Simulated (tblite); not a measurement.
Frequency calculation, with input and output: C$_{2}$H$_{5}$Si$_{2}$

- system: C$_{2}$H$_{5}$Si$_{2}$, multiplicity 2, SMILES [SiH2]C#C[SiH3]
- method: GFN2-xTB, U-SCC (tblite 0.8.0)

The geometry was optimised with GFN2-xTB.

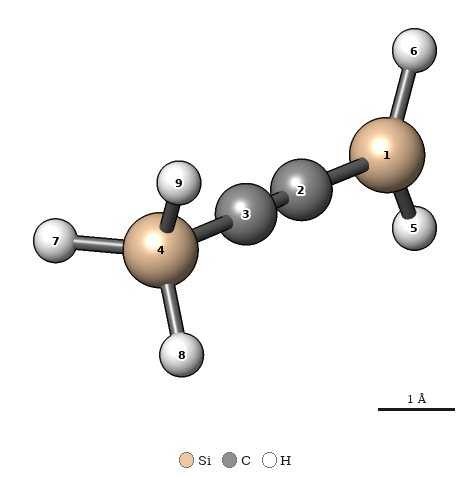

Figure 1. The structure (ball-and-stick view, seen at an oblique angle; atoms are numbered from 1 in the order of the input).

## Input file (xtb_job.py)
```python
"""GFN2-xTB harmonic vibrations"""
import json
import numpy as np
from tblite.interface import Calculator
from tblite.interface import symbols_to_numbers
from ase.data import atomic_masses

symbols = list(map(str, np.loadtxt("geom.xyz", skiprows=2, usecols=0, dtype=str, ndmin=1)))
numbers = np.array(symbols_to_numbers(symbols))
positions = np.loadtxt("geom.xyz", skiprows=2, usecols=(1, 2, 3), ndmin=2) / 0.52917721

tb = Calculator("GFN2-xTB", numbers, positions, charge=0, uhf=1)
tb.set("verbosity", 0)
tb.set("accuracy", 0.01)
tb.add("spin-polarization", 1.0)
result = tb.singlepoint()
h = 0.005  # bohr
n = positions.size
H, D = np.zeros((n, n)), np.zeros((n, 3))
for a in range(n):
    g, d = [], []
    for sign in (1, -1):
        x = positions.ravel().copy()
        x[a] += sign * h
        tb.update(x.reshape(-1, 3))
        y = tb.singlepoint()
        g.append(y.get('gradient').ravel())
        d.append(y.get('dipole'))
    H[a], D[a] = (g[0] - g[1]) / (2 * h), (d[0] - d[1]) / (2 * h)
mass = np.repeat(atomic_masses[numbers], 3)
H = (H + H.T) / 2 / np.sqrt(np.outer(mass, mass))
# project out translations and rotations
com = positions - atomic_masses[numbers] @ positions / atomic_masses[numbers].sum()
T = [np.tile(v, len(numbers)) for v in np.eye(3)] + [np.cross(com, v).ravel() for v in np.eye(3)]
U, sv, _ = np.linalg.svd((np.array(T) * np.sqrt(mass)).T)
Q = U[:, (sv > 1e-3 * sv.max()).sum():]
w, V = np.linalg.eigh(Q.T @ H @ Q)
freq = np.sign(w) * np.sqrt(np.abs(w)) * 5140.487
inten = (((Q @ V).T / np.sqrt(mass)) @ D) ** 2
inten = inten.sum(axis=1) * 974.88
print(f"E = {result.get('energy'):.8f} Eh, max gradient {np.abs(result.get('gradient')).max():.2e} Eh/bohr")
print("mode   frequency/cm^-1   IR/(km/mol)")
for i, (v, s) in enumerate(zip(freq, inten), 1):
    print(f"{i:4d} {v:14.2f} {s:14.3f}")
zpe = freq[freq > 0].sum() / 2 / 219474.63
print(f"imaginary modes: {(freq < -10).sum()}, zero-point energy {zpe:.6f} Eh = {zpe * 627.5095:.4f} kcal/mol")
out = {k: np.asarray(result.get(k)).tolist() for k in ("energy", "gradient", "charges", "dipole", "orbital-energies", "orbital-occupations")}
out.update(symbols=symbols, positions=(positions * 0.529177210903).tolist(), frequencies=freq.tolist(), intensities=inten.tolist(), zpe=zpe)
json.dump(out, open("results.json", "w"))
```

## File geom.xyz
```
9

Si    -0.344831     2.300702    -1.350451
C     -0.120924     0.757188    -0.451513
C      0.077782    -0.279679     0.165321
Si     0.338431    -1.847784     1.087650
H     -0.259029     2.307328    -2.795196
H     -0.832324     3.471786    -0.653602
H     -0.912315    -2.616458     1.139047
H      1.369893    -2.625794     0.393060
H      0.771918    -1.513690     2.448484
```

Run as:
```bash
python xtb_job.py
```

## Output
```
E = -10.16610792 Eh, max gradient 1.81e-05 Eh/bohr
mode   frequency/cm^-1   IR/(km/mol)
   1          13.07          0.045
   2          86.07          6.276
   3         117.29          3.129
   4         120.14          4.748
   5         247.79          0.291
   6         259.35          1.505
   7         471.80         74.162
   8         472.23          6.094
   9         519.16         77.666
  10         539.54        118.757
  11         740.94        321.048
  12         781.28        174.637
  13         795.05        547.100
  14         798.76        172.063
  15         950.58        147.077
  16        2109.38        445.738
  17        2203.59        427.127
  18        2223.24        428.686
  19        2237.11        190.602
  20        2399.49         80.959
  21        2402.42        467.688
imaginary modes: 0, zero-point energy 0.046676 Eh = 29.2895 kcal/mol
```

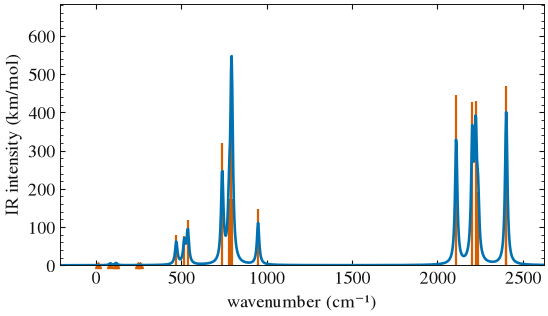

Figure 2. Harmonic infrared spectrum, unscaled: sticks (degenerate modes added up, dark ones marked on the axis) with a Lorentzian envelope of 16 cm⁻¹ full width, scaled to the tallest stick. 21 modes from 13 to 2402 cm⁻¹, none imaginary. The strongest line is at 795 cm⁻¹ (547 km/mol).

## Key numbers

```tsv
quantity	value
outcome	converged
total energy	−10.166108 hartree
basis functions	31
largest force	0.001 eV/Å
zero-point energy	0.046676 hartree
dipole moment	1.60 D
wavenumbers, lowest and highest	13 and 2402 cm⁻¹
hardware	1 thread of Intel Xeon @ 2.50GHz (Skylake/Cascade Lake), 189 GiB of memory available, shared host
wall time	1.6 s
peak memory	0.067 GiB
```
